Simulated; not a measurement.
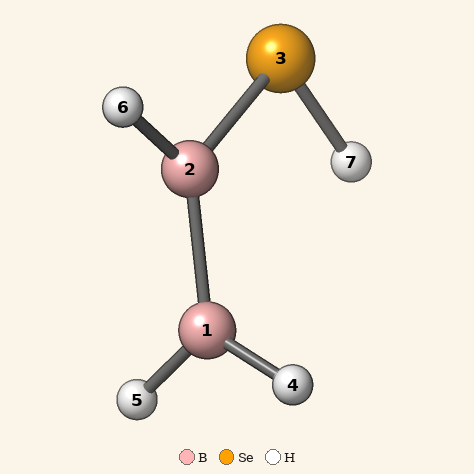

The geometry was computed by an optimisation with PBE0-D4/def2-TZVP. No frequency run is at hand to confirm it as a minimum.

Give these bond angles: B2–B1–H4, H4–B1–H5, B1–B2–Se3, B1–B2–H6, Se3–B2–H6, B2–Se3–H7.

```json
{"angle": "B2–B1–H4", "degrees": "121.7"}
{"angle": "H4–B1–H5", "degrees": "116.5"}
{"angle": "B1–B2–Se3", "degrees": "121.3"}
{"angle": "B1–B2–H6", "degrees": "126.3"}
{"angle": "Se3–B2–H6", "degrees": "112.4"}
{"angle": "B2–Se3–H7", "degrees": "98.7"}
```

Timing: the PBE0-D4/def2-TZVP relaxation behind this (7 atoms in its input) took 24 s of wall time on 2 threads of Intel Xeon Platinum 8259CL. The host was shared with other jobs. The program was a development build.
